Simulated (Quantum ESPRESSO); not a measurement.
# puckered GeSe, 1 layer: electron bands

Puckered GeSe, 1 layer, a = 4.287 Å and b = 3.971 Å in the plane. The bands below were calculated in Quantum ESPRESSO with the PBE functional. Dots are the computed points. Zero is the top of the valence band.

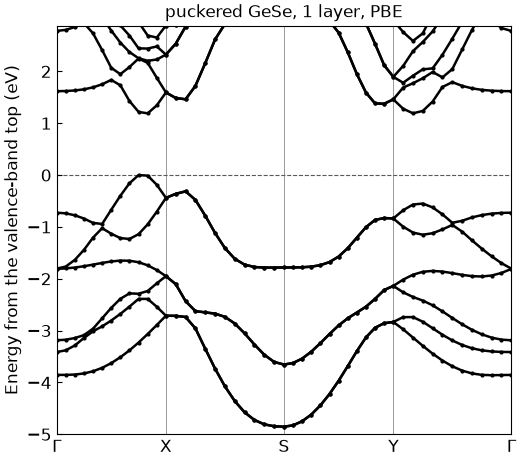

Along this path the valence-band top lies between X and Γ (about 25 % of the way from X) and the conduction-band bottom between X and Γ (about 17 % of the way from X). The gap between them is 1.19 eV and indirect; the smallest vertical gap is 1.20 eV, between X and Γ (about 17 % of the way from X). Another minimum, between Y and Γ (about 17 % of the way from Y), lies only 1 meV higher. The uppermost set of filled bands, six in number, spans 4.9 eV on these lines. PBE as a rule gives too small a gap, so the measured one is probably larger. Spin–orbit coupling isn't included.

| point | highest filled (eV) | lowest empty (eV) | difference (eV) |
| --- | --- | --- | --- |
| Γ | −0.73 | 1.62 | 2.34 |
| X | −0.44 | 1.59 | 2.03 |
| S | −1.78 | 3.18 | 4.96 |
| Y | −0.84 | 1.46 | 2.30 |

Some of these levels lie outside the frame of the plot.

Wall times in the study that this comes from, which may hold more runs than are used here (Quantum ESPRESSO's pw.x, PBE, GeSe, 4 atoms, cutoff 40 Ry), all on 4 MPI ranks of Arm Neoverse V2, shared host:

| run | k-mesh | wall time |
| --- | --- | --- |
| SCF | 8×8×1 | 31 s |
| bands at fixed density | – | 51 s |

Each time is that of one step. Some steps read the files of earlier runs, which need not all be listed here.

[This study's Quantum ESPRESSO runs used version 7.5.]
